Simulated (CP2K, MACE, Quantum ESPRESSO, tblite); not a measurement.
# How strongly do the parts of MoTe2 on Al2O3(0001) (101 atoms) bind? Programs compared

Aim: the interaction energy between the parts of MoTe2 on Al2O3(0001) (101 atoms) at a plane-wave level, and what other programs and methods make of it.

Results are calculated, not measured.

### 1. Set-up

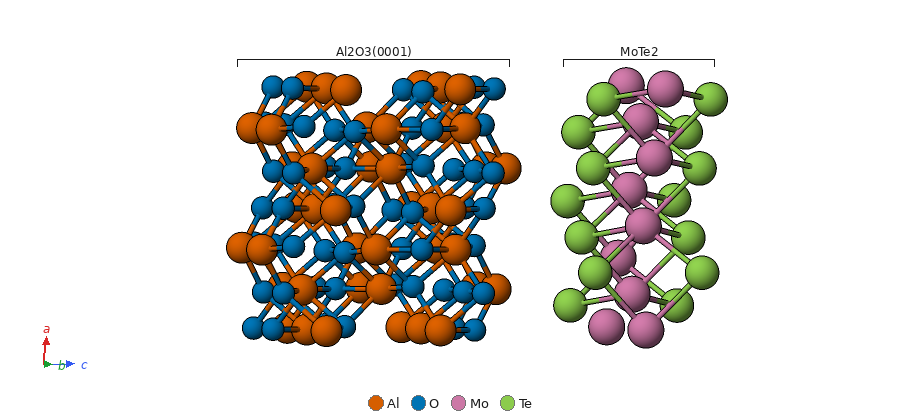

The cell (aluminium orange, oxygen blue, molybdenum pink, tellurium green). Bonds to atoms that aren't drawn are left out. Some periodic images of atoms are drawn too.

The cell holds 101 atoms (32 Al, 48 O, 7 Mo and 14 Te), with edges of 9.39, 9.39 and 29.81 Å. Recipe: 1 layer(s) of MoTe2 at its own lattice constant on a slab of Al2O3(0001) strained in the plane by up to 2.4 % to a common cell of 76 Å^2; gaps of 2.95 Å as starting values, 15 Å of vacuum, lowest layers held; not relaxed, displaced by a Gaussian of 0.01 Å. Lattice constants are starting values near those of PBE. Regions: Al2O3(0001), 80 atoms; MoTe2, 21 atoms.

### 2. The reference input

Quantum ESPRESSO 7.5: Kohn-Sham DFT, PBE+D3(BJ), SSSP efficiency 1.3.0 pseudopotentials, plane waves. Its input, pw.in, for the unchanged cell:

```
&control
  calculation = 'scf'
  pseudo_dir = './pseudo'
  outdir = './tmp'
  disk_io = 'none'
  tprnfor = .true.
/
&system
  ibrav = 0
  nat = 101
  ntyp = 4
  ecutwfc = 60
  ecutrho = 480
  nosym = .true.
  occupations = 'smearing'
  smearing = 'fd'
  degauss = 0.003675
  vdw_corr = 'dft-d3'
  dftd3_version = 4
  dftd3_threebody = .false.
/
&electrons
  conv_thr = 5.1e-07
  electron_maxstep = 100
  mixing_beta = 0.4
  mixing_mode = 'local-TF'
  diagonalization = 'david'
/
ATOMIC_SPECIES
Al 26.982 Al.upf
O 15.999 O.upf
Mo 95.950 Mo.upf
Te 127.600 Te.upf
CELL_PARAMETERS angstrom
9.39242 0.00000 0.00000
4.69621 8.13407 0.00000
0.00000 0.00000 29.81161
ATOMIC_POSITIONS crystal
Al 0.33544 0.33258 0.25140
O 0.49833 0.15416 0.27918
O 0.34923 0.99906 0.28006
O 0.15194 0.34870 0.27926
[... 95 atom lines left out ...]
Te 0.95380 0.80835 0.74862
Te 0.95548 0.80772 0.62705
K_POINTS gamma
```

```console
$ OMP_NUM_THREADS=1 mpirun -np 4 pw.x -in pw.in > output.txt
```

Run time: 17 min. Hardware: 4 MPI ranks of Arm Neoverse V2, shared host; peak memory 8.1 GiB.

It converged with an r.m.s. force component of 1.2 eV/Å.

### 3. Levels of theory

Every level solves the same cells as single points, and levels with atom-centred bases add cells with ghost atoms. CPU time is summed over a level's finished runs, on a host shared with the other runs, so it is rough; the force column is the median over cells of the r.m.s. difference of force components from the reference.

```
                       level                      basis or training data  k-points  runs finished  CPU time  peak memory (GiB)  force difference (meV/Å)
              QE, PBE+D3(BJ)     plane waves, SSSP efficiency, 60/480 Ry         Γ         3 of 3     1.9 h                8.1                 reference
CP2K double zeta, PBE+D3(BJ)        DZVP-UZH, GTH-PBE potentials, 600 Ry         Γ         5 of 5         -                  -                        71
                     QE, PBE     plane waves, SSSP efficiency, 60/480 Ry         Γ         3 of 3     1.8 h                8.0                        32
             tblite GFN1-xTB  tight binding with its own dispersion term         Γ         3 of 3         -                  -                       566
          MACE MP-0b3 medium          trained on PBE(+U) plane-wave data         -         3 of 3         -                  -                       169
           MACE MPA-0 medium          trained on PBE(+U) plane-wave data         -         3 of 3         -                  -                       157
```

The reference's own r.m.s. force component runs from 139 to 1420 meV/Å over these cells.

### 4. Interaction energy

Whole cell less its two parts, each frozen at its place in the whole and solved in the same cell at the same level, so that each level's energy zero cancels. The face is 76.40 Å²; the nearest atoms of the two parts stand 2.96 Å apart. Counterpoise: each part solved again with the other's basis functions left in place, without its atoms.

| level | interaction (eV) | per area (meV/Å²) | with counterpoise (meV/Å²) | pairwise dispersion term (meV/Å²) | the rest (meV/Å²) | net force on the upper part, outwards (eV/Å) |
| --- | --- | --- | --- | --- | --- | --- |
| QE, PBE+D3(BJ) | -4.221 | -55.2 | - | -27.8 | -27.5 | -2.98 |
| CP2K double zeta, PBE+D3(BJ) | -4.216 | -55.2 | -51.4 | -27.4 | -27.7 | -3.03 |
| QE, PBE | -2.098 | -27.5 | - | - | - | -1.75 |
| tblite GFN1-xTB | -24.085 | -315.3 | - | - | - | -6.26 |
| MACE MP-0b3 medium | -2.257 | -29.5 | - | - | - | -2.45 |
| MACE MPA-0 medium | -0.607 | -7.9 | - | - | - | -1.82 |

The rest is the uncorrected interaction less the dispersion term. Worked for the reference: -62660.4835 eV for the whole, less -44532.8889 and -18123.3739 eV for the parts, leaves -4.2207 eV; over 76.40 Å² that is -55.2 meV/Å², or -0.89 J/m².

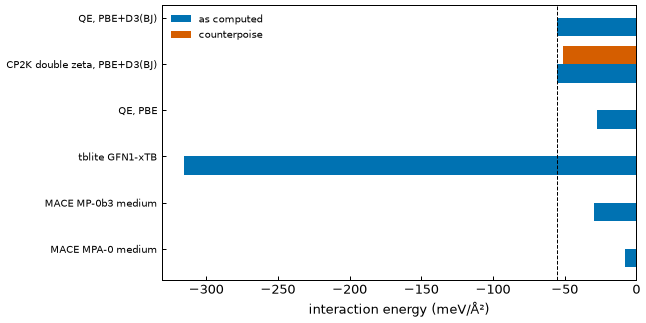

Interaction energy per area by level; the dashed line is the plane-wave reference.

### 5. What came out

With plane waves (PBE+D3(BJ)) the parts bind by 55.2 meV/Å² at this geometry: the dispersion term gives -27.8 and the rest -27.5 meV/Å². The reference's net force on the upper part is 3.0 eV/Å towards the lower one, so its minimum lies at another spacing. CP2K double zeta, PBE+D3(BJ) gives -55.2 meV/Å²; counterpoise takes 3.8 off the binding and leaves -51.4, farther from the reference.

CP2K double zeta, PBE+D3(BJ) shares the reference's dispersion term within 1 meV/Å², so agreement with it tests only the rest. QE, PBE gives -27.5 meV/Å², which is the reference less its dispersion term, as it must be. The learned potentials give -29.5 (MACE MP-0b3 medium) and -7.9 (MACE MPA-0 medium) meV/Å². They carry no dispersion term, so the fair yardstick is the reference without it, -27.5 meV/Å². MACE MPA-0 medium lies over 10 meV/Å² from it. tblite GFN1-xTB gives -315.3 meV/Å², 5.7 times the reference.

Caveats: The parts are frozen, so their deformation isn't counted. Without counterpoise, atom-centred bases tend to overbind, since each part borrows the other's functions; counterpoise can overcorrect a small basis. The parts also feel their periodic images across the vacuum, and no dipole correction is made. No level relaxed the geometry, so these aren't equilibrium binding energies. The reference samples only Γ, in a cell whose shortest periodic width is 8 Å. Spin–orbit coupling is left out, which matters for the levels of the heavy elements. The reference isn't exact: its cutoffs and mesh weren't converged further here. Training data of the kind PBE(+U) carry a Hubbard term for Mo in oxides and fluorides, which the DFT levels here lack. The learned potentials mimic data converged in k, so the sampling error of the reference's coarse mesh counts against them here, while programs on the same mesh share it. The reference has no spin polarisation, so local moments can't form. Where levels are smeared, the DFT runs use Fermi–Dirac occupations at 580 K (0.05 eV), and energies are free energies.

[Logs are printed without paths, hosts, clocks, repeated set-up lines and the standing remarks that a program may print on its own settings, such as how far it seeks lower states.]

[Hosts, paths, dates, database ids (printed as entryN), source tags and the programs' standing remarks are cut or masked in the printed files.]
